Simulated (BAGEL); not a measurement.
**HF/6-31G(d) (density fitting with qzvpp-jkfit, spherical functions) run of C3H5Cl (1-chloro-1-propene(Z))**

Aim: the energy change on altering one bond length of C3H5Cl (1-chloro-1-propene(Z)) at HF/6-31G* (density fitting with qzvpp-jkfit, spherical functions), from 2 runs. 

Program for the calculation: BAGEL 1.2.2.

### Step 1. The structure to begin with

The species is C3H5Cl (9 atoms), meant as a singlet with charge 0. As SMILES, `C/C=C\Cl`. Geometry: relaxed at GFN2-xTB.

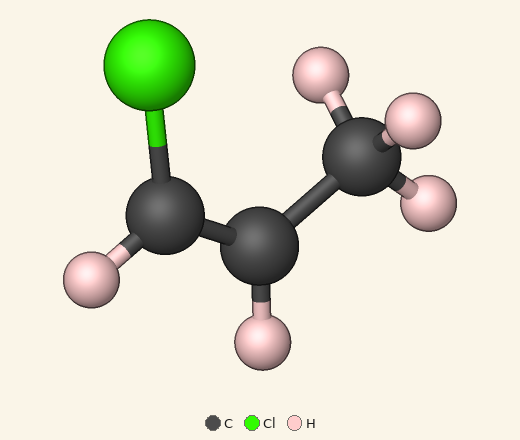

The structure, seen from a chosen angle (carbon dark grey, chlorine green, hydrogen pink).

### Step 2. A single-point energy at HF/6-31G(d) (density fitting with qzvpp-jkfit, spherical functions)

job.json reads:

```json
{ "bagel" : [

{
  "title" : "molecule",
  "basis" : "6-31gs.json",
  "df_basis" : "qzvpp-jkfit",
  "angstrom" : true,
  "geometry" : [
    { "atom" : "C", "xyz" : [      -0.033910,       0.957710,      -0.614560 ] },
    { "atom" : "C", "xyz" : [       0.580520,      -0.195560,       0.107930 ] },
    { "atom" : "C", "xyz" : [      -0.106820,      -1.136210,       0.733580 ] },
    { "atom" : "Cl", "xyz" : [      -1.830200,      -1.137480,       0.788740 ] },
    { "atom" : "H", "xyz" : [      -0.689930,       0.600050,      -1.407260 ] },
    { "atom" : "H", "xyz" : [      -0.644450,       1.547920,       0.068060 ] },
    { "atom" : "H", "xyz" : [       0.727880,       1.597630,      -1.048940 ] },
    { "atom" : "H", "xyz" : [       1.658250,      -0.265500,       0.119680 ] },
    { "atom" : "H", "xyz" : [       0.338660,      -1.968580,       1.252780 ] }
  ]
},

{ "title" : "hf" },

{ "title" : "print", "file" : "orbitals.molden", "orbitals" : true }

]}
```

The basis set 6-31G* is read from a file made from the Basis Set Exchange's data (not shown).

Command:

```sh
BAGEL_NUM_THREADS=1 BAGEL job.json > job.out
```

The log of the run:

```text
* using 1 threads per process

  ===============================================================
  ===============================================================

  *** Geometry ***

  { "atom" : "C", "xyz" : [     -0.064081,      1.809810,     -1.161350 ] },
  { "atom" : "C", "xyz" : [      1.097024,     -0.369555,      0.203958 ] },
  { "atom" : "C", "xyz" : [     -0.201861,     -2.147126,      1.386265 ] },
  { "atom" : "Cl", "xyz" : [     -3.458577,     -2.149526,      1.490503 ] },
  { "atom" : "H", "xyz" : [     -1.303779,      1.133930,     -2.659336 ] },
  { "atom" : "H", "xyz" : [     -1.217834,      2.925145,      0.128615 ] },
  { "atom" : "H", "xyz" : [      1.375494,      3.019083,     -1.982209 ] },
  { "atom" : "H", "xyz" : [      3.133638,     -0.501722,      0.226162 ] },
  { "atom" : "H", "xyz" : [      0.639975,     -3.720077,      2.367411 ] },

  Number of auxiliary basis functions:      443

  Since a DF basis is specified, we compute 2- and 3-index integrals:
    o Being stored without compression. Storage requirement is 0.017 GB

  Number of basis functions:       70
  Number of electrons      :       40

    * METHOD: MOLECULE                             0.17

  *** RHF ***

  === Nuclear Repulsion ===
   147.8611517779

      * DIIS with orbital gradients will be used.

  === RHF iteration (6-31gs.json) ===
      0       -575.88641638          0.01378292           0.04
      1       -575.95883720          0.00492463           0.03
      2       -575.96732422          0.00192309           0.03
      3       -575.96883979          0.00040038           0.03
      4       -575.96891413          0.00010475           0.03
      5       -575.96892526          0.00003811           0.03
      6       -575.96892668          0.00001159           0.03
      7       -575.96892680          0.00000386           0.03
      8       -575.96892681          0.00000128           0.03
      9       -575.96892681          0.00000066           0.03
     10       -575.96892682          0.00000022           0.03
     11       -575.96892682          0.00000008           0.03
     12       -575.96892682          0.00000003           0.03
     13       -575.96892682          0.00000001           0.03
    * SCF iteration converged.

    * Permanent dipole moment:
           (   -0.702893,    -0.192031,     0.146025) a.u.

    * METHOD: HF                                   0.54

    * METHOD: PRINT                                0.01

  ===============================================================
```

Wall time 1.1 s (1 thread of Intel Xeon 6975P-C (Granite Rapids), shared host); peak memory 0.091 GiB.

### Step 3. The distorted shape, same level

input.json reads:

```json
{ "bagel" : [

{
  "title" : "molecule",
  "basis" : "6-31gs.json",
  "df_basis" : "qzvpp-jkfit",
  "angstrom" : true,
  "geometry" : [
    { "atom" : "C", "xyz" : [    0.294096,    1.136538,   -0.218215 ] },
    { "atom" : "C", "xyz" : [    0.908526,   -0.016732,    0.504275 ] },
    { "atom" : "C", "xyz" : [    0.221186,   -0.957382,    1.129925 ] },
    { "atom" : "Cl", "xyz" : [   -1.502194,   -0.958652,    1.185085 ] },
    { "atom" : "H", "xyz" : [   -0.689930,    0.600050,   -1.407260 ] },
    { "atom" : "H", "xyz" : [   -0.316444,    1.726748,    0.464405 ] },
    { "atom" : "H", "xyz" : [    1.055886,    1.776458,   -0.652595 ] },
    { "atom" : "H", "xyz" : [    1.986256,   -0.086672,    0.516025 ] },
    { "atom" : "H", "xyz" : [    0.666666,   -1.789752,    1.649125 ] }
  ]
},
{ "title" : "hf" },
{ "title" : "print", "file" : "orbitals.molden", "orbitals" : true }

]}
```

The basis set 6-31G* is read from a file made from the Basis Set Exchange's data (not shown).

Command:

```sh
BAGEL_NUM_THREADS=1 BAGEL input.json > input.out
```

The log of the run:

```text
* using 1 threads per process

  ===============================================================
  ===============================================================

  *** Geometry ***

  { "atom" : "C", "xyz" : [      0.555761,      2.147746,     -0.412367 ] },
  { "atom" : "C", "xyz" : [      1.716865,     -0.031619,      0.952942 ] },
  { "atom" : "C", "xyz" : [      0.417981,     -1.809190,      2.135249 ] },
  { "atom" : "Cl", "xyz" : [     -2.838735,     -1.811590,      2.239486 ] },
  { "atom" : "H", "xyz" : [     -1.303779,      1.133930,     -2.659336 ] },
  { "atom" : "H", "xyz" : [     -0.597992,      3.263081,      0.877598 ] },
  { "atom" : "H", "xyz" : [      1.995335,      3.357019,     -1.233226 ] },
  { "atom" : "H", "xyz" : [      3.753480,     -0.163786,      0.975146 ] },
  { "atom" : "H", "xyz" : [      1.259816,     -3.382141,      3.116395 ] },

  Number of auxiliary basis functions:      443

  Since a DF basis is specified, we compute 2- and 3-index integrals:
    o Being stored without compression. Storage requirement is 0.017 GB

  Number of basis functions:       70
  Number of electrons      :       40

    * METHOD: MOLECULE                             0.14

  *** RHF ***

  === Nuclear Repulsion ===
   146.2689682172

      * DIIS with orbital gradients will be used.

  === RHF iteration (6-31gs.json) ===
      0       -575.80188018          0.01359318           0.03
      1       -575.87427777          0.00521250           0.03
      2       -575.88388686          0.00207402           0.03
      3       -575.88574254          0.00037902           0.03
      4       -575.88581995          0.00011445           0.03
      5       -575.88583277          0.00004108           0.04
      6       -575.88583436          0.00001130           0.03
      7       -575.88583449          0.00000285           0.04
      8       -575.88583450          0.00000091           0.04
      9       -575.88583450          0.00000044           0.03
     10       -575.88583450          0.00000013           0.03
     11       -575.88583450          0.00000005           0.03
     12       -575.88583450          0.00000002           0.03
     13       -575.88583450          0.00000001           0.03
    * SCF iteration converged.

    * Permanent dipole moment:
           (   -0.813610,    -0.191405,    -0.085697) a.u.

    * METHOD: HF                                   0.54

    * METHOD: PRINT                                0.01

  ===============================================================
```

It took 1 s on 1 thread of Intel Xeon 6975P-C (Granite Rapids), shared host; peak memory 0.089 GiB.

### Step 4. Outcome

At HF/6-31G* (density fitting with qzvpp-jkfit, spherical functions):

| quantity | value |
| --- | --- |
| first shape: total energy | -575.96893 Eh |
| first shape: dipole moment | 1.89 D |
| first shape: HOMO energy | -9.62 eV |
| first shape: LUMO energy | 4.46 eV |
| first shape: HOMO–LUMO gap | 14.08 eV |
| distorted shape: total energy | -575.88583 Eh |
| distorted shape: dipole moment | 2.14 D |
| distorted shape: HOMO energy | -9.50 eV |
| distorted shape: LUMO energy | 3.23 eV |
| distorted shape: HOMO–LUMO gap | 12.73 eV |
| energy change with the C1–H5 bond stretched from 1.089 to 1.634 Å | 2.261 eV |

With the C1–H5 bond stretched from 1.089 to 1.634 Å the energy rises by 2.26 eV (52 kcal/mol). The first shape isn't relaxed at this level, so the change isn't measured from a minimum.
